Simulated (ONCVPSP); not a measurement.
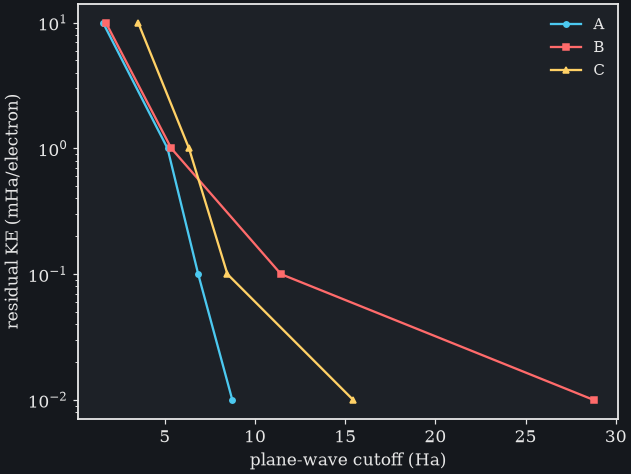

The residual kinetic energy of the 7s wave for 3 variants of one potential.

Base settings:

Input of ONCVPSP 4.0.1:

```
# ATOM AND REFERENCE CONFIGURATION
# atsym  z   nc   nv     iexc    psfile
  Fr 87.00   13    4  -001012      upf
#
#   n    l    f
    1    0    2.00
    2    0    2.00
    2    1    6.00
    3    0    2.00
    3    1    6.00
    3    2   10.00
    4    0    2.00
    4    1    6.00
    4    2   10.00
    4    3   14.00
    5    0    2.00
    5    1    6.00
    5    2   10.00
    6    0    2.00
    6    1    6.00
    6    2    0.50
    7    0    0.50
#
# PSEUDOPOTENTIAL AND OPTIMIZATION
# lmax
    2
#
#   l,   rc,      ep,       ncon, nbas, qcut
    0    2.30    0.00    4    8    4.10
    1    2.35    0.00    5    9    3.90
    2    4.00    0.00    4    9    2.00
#
# LOCAL POTENTIAL
# lloc, lpopt,  rc(5),   dvloc0
    4    1    2.10    0.00
#
# VANDERBILT-KLEINMAN-BYLANDER PROJECTORs
# l, nproj, debl
    0    2    2.30
    1    1    1.80
    2    2    3.60
#
# MODEL CORE CHARGE
# icmod, fcfact, rcfact
    0    0.00    0.00
#
# LOG DERIVATIVE ANALYSIS
# epsh1, epsh2, depsh
   -3.00    5.00    0.02
#
# OUTPUT GRID
# rlmax, drl
    6.00    0.01
#
# TEST CONFIGURATIONS
# ncnf
    4
# nvcnf
#   n    l    f
    4
    6    0    2.00
    6    1    6.00
    6    2    0.00
    7    0    1.00
#
    4
    6    0    2.00
    6    1    6.00
    6    2    0.00
    7    0    0.00
#
    4
    6    0    2.00
    6    1    6.00
    6    2    0.00
    7    0    0.50
#
    4
    6    0    2.00
    6    1    5.00
    6    2    0.00
    7    0    1.00
#
```

Run as:
```bash
oncvpsp.x < Fr.dat > Fr.out
```

Functional and relativity: LDA (Perdew-Wang 92), scalar-relativistic.

**Match the curves to these variants:**
1. base
2. all radii scaled by 1.20 (s 2.76, p 2.82, d 4.82 bohr)
3. s: qcut 3.4; p: qcut 3.3; d: qcut 1.7

A = 2, B = 3, C = 1.

**What did the other tests of these runs give?**

A: loose cutoff 6.0 Ha; bound ghosts flagged none; 1 of 4 tests not solved. B: loose cutoff 24 Ha; bound ghosts flagged none; 1 of 4 tests not solved. C: loose cutoff 9.9 Ha; bound ghosts flagged none; 1 of 4 tests not solved. The loose cutoff is the first of the cutoffs at which the residual kinetic energy of the hardest occupied pseudo-wave falls to 1 and 0.1 mHa per electron.

Timing: 3 timed runs behind this needed 7.6 to 8.2 s of wall time each, on one thread (processor not recorded).
